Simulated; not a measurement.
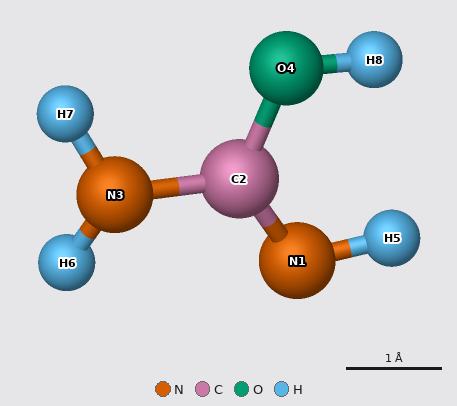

Starting structure of CH4N2O. The picture is a ball-and-stick view, seen at a tilt.

The start comes from PBE-D4/def2-SVP.

Theory: RKS PBE0-D4/def2-TZVP.

The input:
```yaml
crystal:
  periodic: [false, false, false]
  atoms:
    - {symbol: N, position_ang: [-1.038419, 0.791672, -0.439122]}
    - {symbol: C, position_ang: [-0.112233, 0.015002, -0.003013]}
    - {symbol: N, position_ang: [1.025963, 0.499593, 0.605172]}
    - {symbol: O, position_ang: [-0.076806, -1.360447, -0.010861]}
    - {symbol: H, position_ang: [-1.853713, 0.263516, -0.780131]}
    - {symbol: H, position_ang: [1.183513, 1.497138, 0.465778]}
    - {symbol: H, position_ang: [1.853940, -0.094382, 0.556694]}
    - {symbol: H, position_ang: [-0.890045, -1.669293, -0.450417]}
basis:
  gaussian: {orbitals: def2-TZVP}
hamiltonian: {xc: pbe0, dispersion: d4}
relax: {f_tol: 0.005, max_steps: 150}
```

Run as
```bash
dft run in.yaml --threads 2 --pin off --events-out ev --progress --plain --max-ram 4352MiB
```

Predict the outcome.

H7 moves most after the best rigid fit: 0.028 Å. Largest moves by element: H 0.028 Å, N 0.023 Å, O 0.022 Å, C 0.004 Å. Among the contacts that change: C2–O4 1.376 → 1.359 Å, N1–C2 1.285 → 1.268 Å, C2–N3 1.378 → 1.363 Å, N1–H5 1.030 → 1.014 Å. Over 6 geometry steps the energy falls by 0.043 eV. Largest force component: 1 eV/Å at the start, 0.0047 eV/Å at the end. The run took 18 s on 2 threads of Arm Neoverse V2, on a shared host.

Step by step:

```json
{"step": "0", "E − E(0), eV": "0.0000", "largest force component, eV/Å": "1.0490"}
{"step": "1", "E − E(0), eV": "-0.0380", "largest force component, eV/Å": "0.3491"}
{"step": "2", "E − E(0), eV": "-0.0421", "largest force component, eV/Å": "0.0872"}
{"step": "3", "E − E(0), eV": "-0.0425", "largest force component, eV/Å": "0.0527"}
{"step": "4", "E − E(0), eV": "-0.0428", "largest force component, eV/Å": "0.0371"}
{"step": "5", "E − E(0), eV": "-0.0429", "largest force component, eV/Å": "0.0211"}
{"step": "6", "E − E(0), eV": "-0.0430", "largest force component, eV/Å": "0.0047"}
```

The structure at the end:

```xyz
8

N    -1.0330    0.7793   -0.4254
C    -0.1106    0.0165   -0.0065
N     1.0198    0.4973    0.5831
O    -0.0743   -1.3416   -0.0223
H    -1.8377    0.2696   -0.7726
H     1.1752    1.4817    0.4579
H     1.8299   -0.0964    0.5706
H    -0.8772   -1.6636   -0.4408
```
